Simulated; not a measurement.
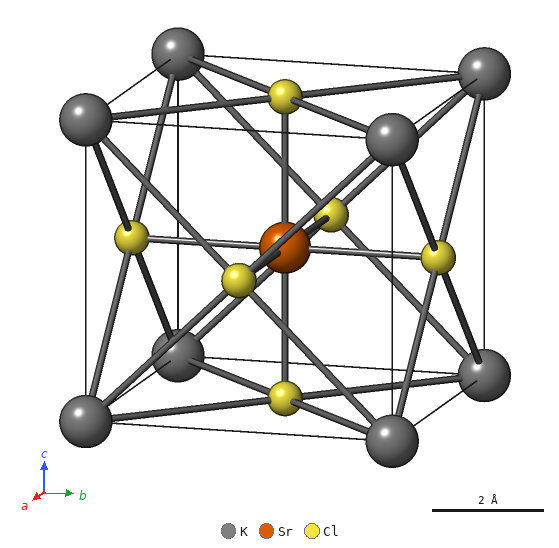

This ball-and-stick model is shown slightly off an axis. One conventional unit cell is framed, with atoms on its boundary repeated.

KSrCl₃, space group P4/mmm (No. 123), a = 5.805 Å, b = 5.805 Å, c = 5.605 Å, α = 90.00°, β = 90.00°, γ = 90.00°. Origin of the cell: a structure type filled with these elements by a generator (whether the compound takes this form wasn't checked). The cell was then strained or its atoms displaced on purpose. It went into a calculation with the program.

This one geometry was computed with an electronic-structure code (DFT, plane waves, PAW) at three levels of theory: r2SCAN, HSE06 and PBE. It was relaxed with r2SCAN and then strained.

> How does the band gap change with the level of theory?

PBE: a gap of 4.37 eV, indirect; r2SCAN: a gap of 5.08 eV, indirect; HSE06: a gap of 5.63 eV, indirect.

> Collect the results in a table.

| level | cutoff (eV) | k-mesh of the run's cell | gap (eV) | pressure (GPa) |
| --- | --- | --- | --- | --- |
| r2SCAN | 500 | 4×4×4 | 5.08 | -1.0 |
| HSE06 | 420 | 4×4×4 | 5.63 | -0.8 |
| PBE | 420 | 4×4×4 | 4.37 | -0.5 |

Gaps are taken on the k-mesh, the band path or extra points of each run.

Wall time of the runs with 5 atoms in the input: PBE single point, 7.8 s; r2SCAN single point, 18 s; HSE06 single point, 5.7 min. They ran on 2 threads (processor not recorded). Launch command: `dft run input.yaml --threads 2 --pin off --max-ram 2211MiB --backend cpu --events-out ev --progress --plain --runs-dir out`. Each time covers all that its run computed. The program was a development build.
